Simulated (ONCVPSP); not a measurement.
**Pseudopotential generation for Ge: ONCV, PBE**

Do these settings give a usable potential? It is generated, then checked for transferability, scattering, ghosts and hardness.

Method: ONCVPSP 4.0.1, PBE, scalar-relativistic.

### Step 1. The atom and the settings

The settings as typed:

* element: germanium (Ge, Z = 32)
* type: optimised norm-conserving Vanderbilt (ONCV)
* frozen core: [Ar] 3d10
* valence charge: 4
* reference configuration: 4s2 4p2
* partial waves: 4s: rc 1.55 bohr, ncon 4, nbas 7, qcut 4.6 1/bohr, 2 projectors, debl 0.4 Ha; 4p: rc 1.80 bohr, ncon 3, nbas 8, qcut 4.3 1/bohr, 1 projector; d scattering state at 0.37 Ha: rc 2.00 bohr, ncon 3, nbas 6, qcut 4.6 1/bohr, 2 projectors, debl 1.8 Ha
* local potential: polynomial inside 1.25 bohr (lpopt 5, dvloc0 0 Ha)
* core correction: Teter function, fcfact 4.75, rcfact 1.6

The nodes and maxima of the atom's own shells, from an earlier all-electron run, set the scale for the radii.

All-electron outer shells of the reference configuration (PBE, scalar-relativistic, ld1.x):

```csv
shell,level (eV),outermost node (bohr),outermost maximum (bohr)
3p,-115.62,0.23,0.54
3d,-29.31,–,0.50
4s,-11.73,0.77,1.75
4p,-3.90,0.82,2.22
```

### Step 2. Generating the potential

Contents of Ge.dat:

```
# ATOM AND REFERENCE CONFIGURATION
# atsym  z   nc   nv     iexc    psfile
  Ge 32.00    6    2        4      upf
#
#   n    l    f
    1    0    2.00
    2    0    2.00
    2    1    6.00
    3    0    2.00
    3    1    6.00
    3    2   10.00
    4    0    2.00
    4    1    2.00
#
# PSEUDOPOTENTIAL AND OPTIMIZATION
# lmax
    2
#
#   l,   rc,      ep,       ncon, nbas, qcut
    0    1.55    0.00    4    7    4.60
    1    1.80    0.00    3    8    4.30
    2    2.00    0.37    3    6    4.60
#
# LOCAL POTENTIAL
# lloc, lpopt,  rc(5),   dvloc0
    4    5    1.25    0.00
#
# VANDERBILT-KLEINMAN-BYLANDER PROJECTORs
# l, nproj, debl
    0    2    0.40
    1    1    0.60
    2    2    1.80
#
# MODEL CORE CHARGE
# icmod, fcfact, rcfact
    3    4.75    1.60
#
# LOG DERIVATIVE ANALYSIS
# epsh1, epsh2, depsh
   -2.00    5.00    0.02
#
# OUTPUT GRID
# rlmax, drl
    6.00    0.01
#
# TEST CONFIGURATIONS
# ncnf
    4
# nvcnf
#   n    l    f
    2
    4    0    2.00
    4    1    1.00
#
    2
    4    0    2.00
    4    1    0.00
#
    2
    4    0    1.00
    4    1    0.00
#
    2
    4    0    1.00
    4    1    3.00
#
```

On the command line:

```
$ oncvpsp.x < Ge.dat > Ge.out
```

Output in Ge.out (without the consistency checks and plot data):

```text
ONCVPSP  (Optimized Norm-Conservinng Vanderbilt PSeudopotential)
scalar-relativistic version 4.0.1

#   n    l    f        energy (Ha)
    1    0    2.00    -4.0281571E+02
    2    0    2.00    -5.0412488E+01
    2    1    6.00    -4.4051811E+01
    3    0    2.00    -6.1919266E+00
    3    1    6.00    -4.2489733E+00
    3    2   10.00    -1.0771536E+00
    4    0    2.00    -4.3112376E-01
    4    1    2.00    -1.4315416E-01

Reference configufation results
  iterations    25
  all-electron total energy (Ha)   -2.09883316D+03

Begin loop to  construct optimized pseudo wave functions
and semi-local pseudopoentials for all angular momenta

WARNING wellstate: negative energy specified for n= 5 l=  0
WARNING scattering state with energy  0.25000000
WARNING will be used for the first projector

   Wellstate for l =  0  n =  5
     eigenvalue =   0.2500
     asymptotic potential =   0.7500
     half-point radius =  5.7926

Calculating optimized projector #   1

 for l=   0

    Fraction of norm inside rc  0.251135
    Optimizing pswf for qcut=   4.60 a_B^-1,  ecut=  10.58 Ha
    Residual kinetic energy error=  1.66D-04 Ha

    Energy error per electron        Cutoff
         Ha          eV             Ha
         0.01000     0.27211        6.18
         0.00100     0.02721        8.68
         0.00010     0.00272       12.11
         0.00001     0.00027       42.74

Calculating optimized projector #   2

 for l=   0

    Fraction of norm inside rc  0.086855
    Optimizing pswf for qcut=   4.60 a_B^-1,  ecut=  10.58 Ha
    Residual kinetic energy error=  4.70D-04 Ha

    Energy error per electron        Cutoff
         Ha          eV             Ha
         0.01000     0.27211        5.23
         0.00100     0.02721        8.42
         0.00010     0.00272       39.51
         0.00001     0.00027       67.36

Calculating optimized projector #   1

 for l=   1

    Fraction of norm inside rc  0.180211
    Optimizing pswf for qcut=   4.31 a_B^-1,  ecut=   9.28 Ha
    Residual kinetic energy error=  1.17D-04 Ha

    Energy error per electron        Cutoff
         Ha          eV             Ha
         0.01000     0.27211        1.84
         0.00100     0.02721        6.26
         0.00010     0.00272        9.65
         0.00001     0.00027       55.53

   Wellstate for l =  2  n =  4
     eigenvalue =   0.3700
     asymptotic potential =   0.8700
     half-point radius =  4.2091

   Wellstate for l =  2  n =  5
     eigenvalue =   2.1700
     asymptotic potential =   2.6700
     half-point radius =  3.1998

Calculating optimized projector #   1

 for l=   2

    Fraction of norm inside rc  0.132572
    Optimizing pswf for qcut=   4.60 a_B^-1,  ecut=  10.59 Ha
    Residual kinetic energy error=  7.25D-04 Ha

    Energy error per electron        Cutoff
         Ha          eV             Ha
         0.01000     0.27211        3.46
         0.00100     0.02721        9.81
         0.00010     0.00272       33.01
         0.00001     0.00027       66.95

Calculating optimized projector #   2

 for l=   2

    Fraction of norm inside rc  0.314870
    Optimizing pswf for qcut=   4.60 a_B^-1,  ecut=  10.59 Ha
    Residual kinetic energy error=  1.41D-01 Ha

    Energy error per electron        Cutoff
         Ha          eV             Ha
         0.01000     0.27211       43.29
         0.00100     0.02721       70.07

Construct Vanderbilt / Kleinmman-Bylander projectors

B matrix Hermiticity error, ll=   0
   1   2    2.9116E-05

  Orthonormal projector coefficients  1.0627E+01  2.5349E+00

B matrix Hermiticity error, ll=   2
   1   2    9.7185E-05

  Orthonormal projector coefficients  3.0402E+01  8.9950E-01

Model core correction analysis
  based on d2Exc/dn_idn_j

d2excae - all-electron derivatives

   -3.187473D-02   -2.444178D-02
   -2.444037D-02   -2.623767D-02

d2excps - pseudofunction derivatives with no core correction

   -4.158589D-02   -2.802797D-02
   -2.803081D-02   -2.749649D-02

rms 2nd derivative error    5.514603E-03

rmatch, rhocmatch    1.5203    0.6850

Teter function model core charge with specified parameters

d2excps - pseudofunction derivatives with core correction

   -2.665795D-02   -2.079047D-02
   -2.079004D-02   -2.325106D-02

rms 2nd derivative error    3.962053E-03

Pseudoatom total energy   -3.888244

Diagnostic tests using Vanderbilt-Kleinman-Bylander pseudopotentials
  1 or more projectors used as specified by nproj input data

   l    rcore       rmatch      e in        delta e   norm test  slope test

   0   1.5571661   1.6044450  -0.4311238  -0.0000014   1.0000319   1.0000135
   0   1.5571661   1.6044450   0.2500000   0.0000054   1.0001657   1.0001657

   1   1.8083582   1.8632638  -0.1431542   0.0000155   1.0000481   0.9997961

   2   2.0019357   2.0627188   0.3700000  -0.0002984   0.9996074   0.9996074
   2   2.0019357   2.0627188   2.1700000   0.0008524   1.0002881   1.0002881

 Testing for bound ghosts
   n   l    E NL Schr. Eq   E Basis Diag.   E Cutoff

   1   0       -0.431125       -0.417372     76.73

   2   1       -0.143139       -0.117966     67.30

 Testing for highly-localized positive-energy ghosts
       l    <radius>/rc     E Basis Diag.   E Cutoff

       0        0.303499        1.522282     76.73  WARNING - GHOST(+)

       2        0.745556       26.781823     45.16  WARNING - GHOST(+)

       2        0.712149       57.108206     45.16  WARNING - GHOST(+)

Test configuration 0

   n   l     f        eae           eps        diff
   1   0  2.0000 -402.81570560
   2   0  2.0000  -50.41248757
   2   1  6.0000  -44.05181077
   3   0  2.0000   -6.19192659
   3   1  6.0000   -4.24897334
   3   2 10.0000   -1.07715362
   4   0  2.0000   -0.43112376   -0.43112520   -1.44D-06
   4   1  2.0000   -0.14315416   -0.14313867    1.55D-05

    Total energies and differences
      AE_ref= -2.09883316D+03  AE_tst= -2.09883316D+03  dif=  0.00D+00
      PS_ref= -3.88824434D+00  PS_tst= -3.88824434D+00  dif= -1.02D-14
      PSP excitation error=  1.02D-14

Test configuration 1

   n   l     f        eae           eps        diff
   1   0  2.0000 -403.15060002
   2   0  2.0000  -50.74465659
   2   1  6.0000  -44.38432619
   3   0  2.0000   -6.52362329
   3   1  6.0000   -4.58069972
   3   2 10.0000   -1.40818962
   4   0  2.0000   -0.72980429   -0.73316511   -3.36D-03
   4   1  1.0000   -0.41315242   -0.41655260   -3.40D-03

    Total energies and differences
      AE_ref= -2.09883316D+03  AE_tst= -2.09855959D+03  dif=  2.74D-01
      PS_ref= -3.88824434D+00  PS_tst= -3.61338632D+00  dif=  2.75D-01
      PSP excitation error= -1.29D-03

Test configuration 2

   n   l     f        eae           eps        diff
   1   0  2.0000 -403.55957955
   2   0  2.0000  -51.14734444
   2   1  6.0000  -44.78776752
   3   0  2.0000   -6.92516083
   3   1  6.0000   -4.98220147
   3   2 10.0000   -1.80786425
   4   0  2.0000   -1.07491036   -1.08777415   -1.29D-02

    Total energies and differences
      AE_ref= -2.09883316D+03  AE_tst= -2.09799220D+03  dif=  8.41D-01
      PS_ref= -3.88824434D+00  PS_tst= -3.03820370D+00  dif=  8.50D-01
      PSP excitation error= -9.09D-03

Test configuration 3

   n   l     f        eae           eps        diff
   1   0  2.0000 -404.08879965
   2   0  2.0000  -51.66384468
   2   1  6.0000  -45.30535013
   3   0  2.0000   -7.44173834
   3   1  6.0000   -5.49827965
   3   2 10.0000   -2.31871468
   4   0  1.0000   -1.48670540   -1.51504833   -2.83D-02

    Total energies and differences
      AE_ref= -2.09883316D+03  AE_tst= -2.09671363D+03  dif=  2.12D+00
      PS_ref= -3.88824434D+00  PS_tst= -1.73916261D+00  dif=  2.15D+00
      PSP excitation error= -2.96D-02

Test configuration 4

   n   l     f        eae           eps        diff
   1   0  2.0000 -402.88231889
   2   0  2.0000  -50.47638987
   2   1  6.0000  -44.11572528
   3   0  2.0000   -6.25782971
   3   1  6.0000   -4.31469004
   3   2 10.0000   -1.14104686
   4   0  1.0000   -0.46624101   -0.46715544   -9.14D-04
   4   1  3.0000   -0.16843102   -0.16842774    3.28D-06

    Total energies and differences
      AE_ref= -2.09883316D+03  AE_tst= -2.09854017D+03  dif=  2.93D-01
      PS_ref= -3.88824434D+00  PS_tst= -3.59474863D+00  dif=  2.93D-01
      PSP excitation error= -5.12D-04
```

It took 2.6 s on 1 thread, shared host.

The projector energies used in the s channel were -0.431, 0.250 Ha; the program set a typed value aside.

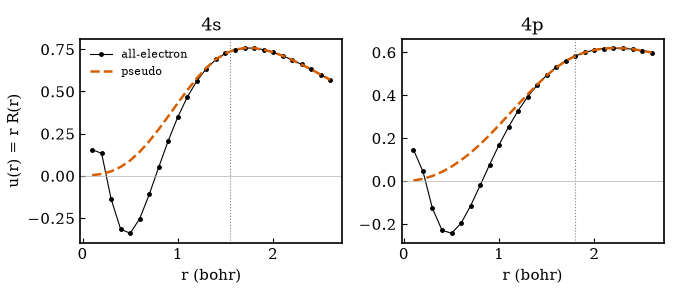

Bound waves of the atom and their pseudo partners (4s, 4p), with the matching radii dotted. The curves join 26 sampled radii, too few to resolve the innermost nodes.

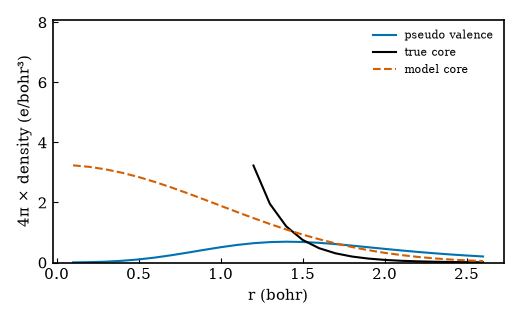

Valence density, true core and model core. The true core is left out near the nucleus, where the program caps it.

### Step 3. The configuration tests of the same run

Energies count from the reference configuration 4s2 4p2; the error is all-electron less pseudo.

```csv
valence configuration,charge,ΔE all-electron (eV),error AE − PS (meV)
4s2 4p1,+1,7.444,-35
4s2 4p0,+2,22.883,-247
4s1 4p0,+3,57.674,-805
4s1 4p3,0,7.972,-14
```

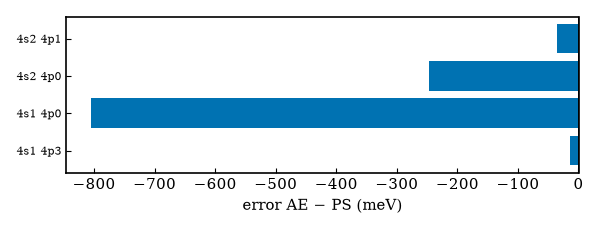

Error of the potential in each test configuration.

### Step 4. Does it scatter like the atom?

Taken from the files of the generation run. The phase is arctan(r·R′/R) of the radial function R, unwrapped, with energies in Ha. A pole is an energy at which the radial function vanishes at the test radius. The pseudo phase is shifted by a multiple of π to meet the all-electron one at the reference energy. Levels narrower than the energy grid can be missing from the poles. The last column is the largest difference on the grid between −0.5 and +0.5 Ha.

| channel | radius (bohr) | reference (Ha) | poles AE | poles PS | window around the reference with phases within 0.05 rad (Ha) | largest difference near zero (rad) |
| --- | --- | --- | --- | --- | --- | --- |
| s | 1.58 | -0.43 | 3.32 | 1.51, 3.57 | below 1.5 | 0.000 |
| p | 1.83 | -0.14 | 2.50 | 1.72, 4.67 | below 1.3 | 0.011 |
| d | 2.03 | 0.37 | -1.03, 2.98 | 2.90 | -0.5 to 3.3 | 0.031 |

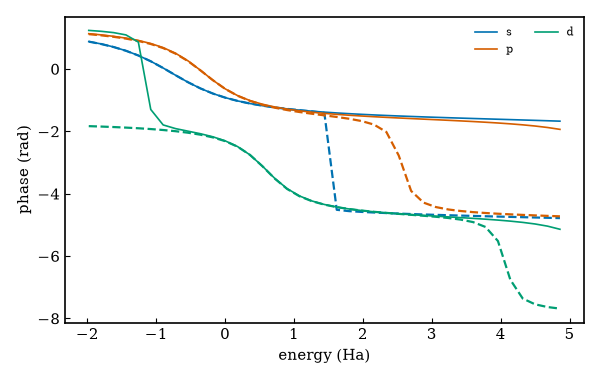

Phases by channel: all-electron solid, pseudo dashed.

### Step 5. Plane-wave cutoff and ghosts

From the same output: the cutoffs (Ha) at which the residual kinetic energy of the hardest occupied pseudo-wave falls to 1 and 0.1 mHa per electron are 8.7 Ha and 12 Ha.

The program's own ghost test: no bound ghost flagged; GHOST(+) flagged for s at 41.4 eV, d at 728.8 eV, d at 1554.0 eV.

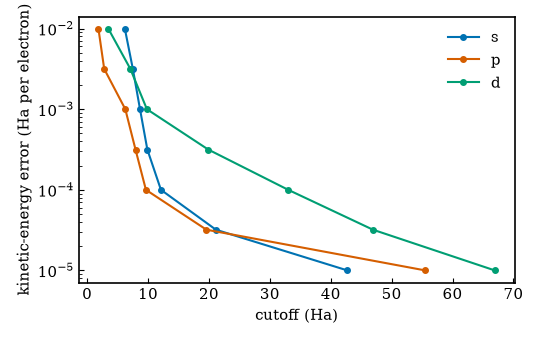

Convergence profile of the first projector's wave in each channel.

### Step 6. Outcome

```
                                                quantity                                                              value
  cutoffs for 1 and 0.1 mHa per electron, occupied waves                                                   8.7 Ha and 12 Ha
                                            bound ghosts                                                         none found
                                          GHOST(+) flags  s at 41 eV, d at 729 eV (1 near or above the test basis's cutoff)
                            largest test error (AE − PS)                                              -805 meV, for 4s1 4p0
largest phase difference near zero energy, channels read                                                          0.031 rad
 rms error of d²Exc/dn², without and with the model core                                                  5.51 and 3.96 mHa
                 projector energies reset by the program                                                s: -0.431, 0.250 Ha
```

What this shows: The worst unpolarised test, 4s1 4p0, is off by 805 meV on 57.7 eV; by total energies transferability rates as poor. That test lies far up in energy; among those under 40 eV, nearer to bonding, the largest error is 247 meV. By its cutoff, 8.7 Ha for the looser tolerance, it is soft on the atom at that tolerance. At the looser tolerance the 4s wave is the slowest; 4p needs 6 Ha. It is free of bound ghosts as far as tested. Of the channels read, d scatters worst near zero energy, by up to 0.03 rad. The program also flags highly localised states, GHOST(+) (s, d). These are tests on the free atom; a crystal test is still owed.
